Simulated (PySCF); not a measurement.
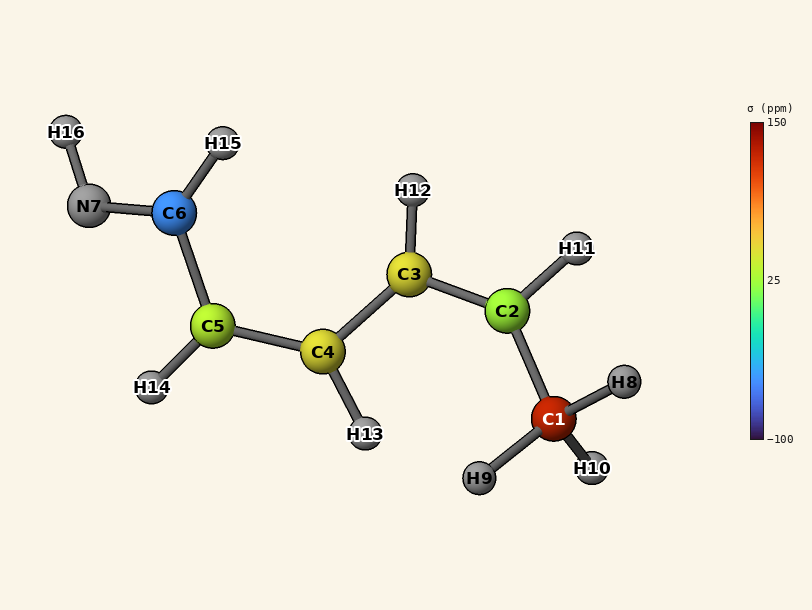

Atoms are coloured by their isotropic NMR shieldings (C only, the others grey). Geometry: a distorted geometry made from a computed GFN2-xTB structure, not a minimum. Properties computed with GIAO PBE0/pcSseg-1 NMR shielding, non-relativistic, gas phase (PySCF 2.14.0).

Q: Which C atom is the most shielded (lowest chemical shift)?

A: C1 (123.2 ppm).

Q: Which C atom is the least shielded (highest chemical shift)?

A: C6 (−52.7 ppm).

Q: How wide is the range of C shifts?

A: 175.9 ppm.

Give the isotropic NMR shieldings of the C atoms atom by atom.

```tsv
atom	σ (ppm)
C1	123.2
C2	25.7
C3	50.0
C4	49.7
C5	34.4
C6	−52.7
```

Cost: the PBE0/pcSseg-1 NMR shielding run behind this (16 atoms in its input) took 20 s on one thread (processor not recorded).
